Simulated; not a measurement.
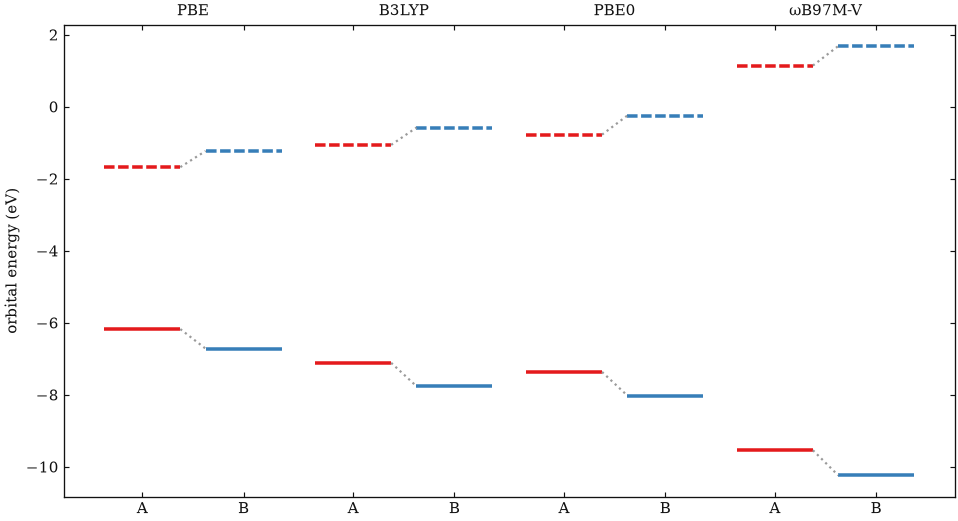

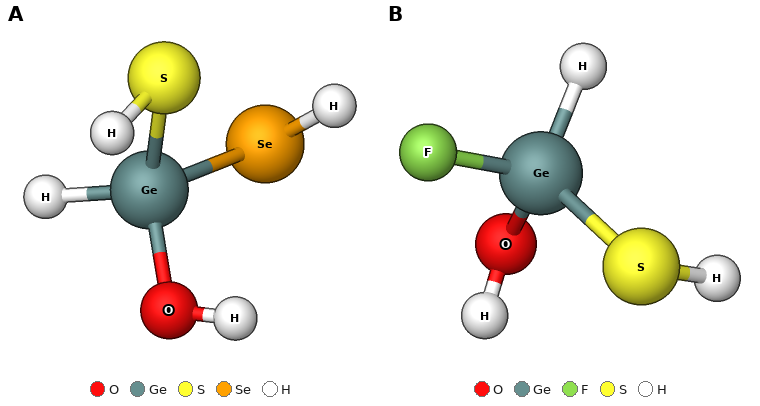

One change: A, GeH₄SeSO (SMILES [OH][Ge@@H]([SH])[SeH]), becomes B, GeH₃SOF (SMILES [OH][Ge@@H]([F])[SH]). SeH on Ge is replaced by F. HOMO (solid) and LUMO (dashed) computed in def2-TZVPP at PBE0-D4/def2-TZVP geometries, both minima by their frequencies, gas phase. Empty levels above zero depend strongly on the basis.

**What does the change do to HOMO and LUMO?**

PBE: the HOMO falls by 0.54 eV, the LUMO rises by 0.45 eV, and the separation goes from 4.50 to 5.49 eV. B3LYP: the HOMO falls by 0.65 eV, the LUMO rises by 0.48 eV, and the separation goes from 6.05 to 7.18 eV. PBE0: the HOMO falls by 0.66 eV, the LUMO rises by 0.53 eV, and the separation goes from 6.59 to 7.77 eV. ωB97M-V: the HOMO falls by 0.70 eV, the LUMO rises by 0.54 eV, and the separation goes from 10.68 to 11.92 eV.

**Do the functionals agree on the effect?**

They agree on the direction for both levels; the HOMO shift lies between −0.70 and −0.54 eV and the LUMO shift between 0.45 and 0.54 eV, while the separations themselves differ by up to 6.4 eV between functionals.
